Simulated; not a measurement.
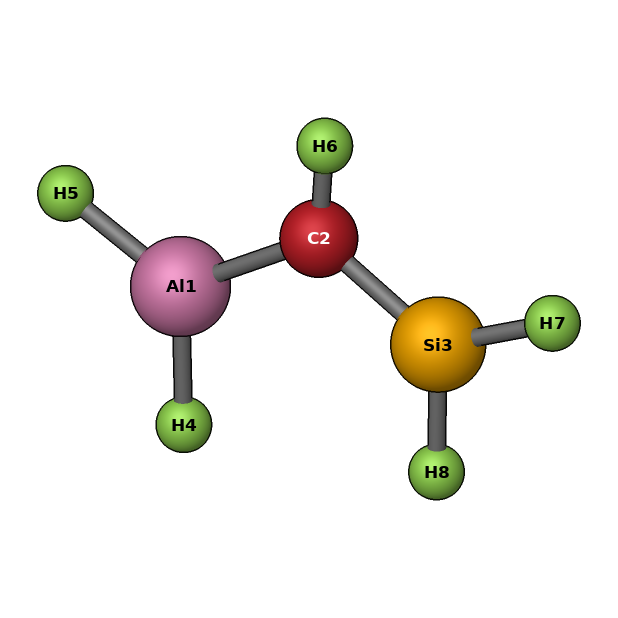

The questions are on Mulliken charges. The geometry was computed by an optimisation with PBE0-D4/def2-TZVP. No frequency run is at hand to confirm it as a minimum. Method: RKS PBE0-D4/def2-TZVP.

List the Mulliken charges.

| atom | value (e) |
| --- | --- |
| Al1 | 0.34 |
| C2 | −0.46 |
| Si3 | 0.16 |
| H4 | −0.11 |
| H5 | −0.11 |
| H6 | 0.15 |
| H7 | 0.00 |
| H8 | 0.02 |

Mulliken values depend strongly on the basis set and can even reverse the polarity of a bond.

Time and hardware: the PBE0-D4/def2-TZVP run behind this (8 atoms in its input) took 21 s on 2 threads of Arm Neoverse V2. The host was shared with other jobs. The program was a development build.
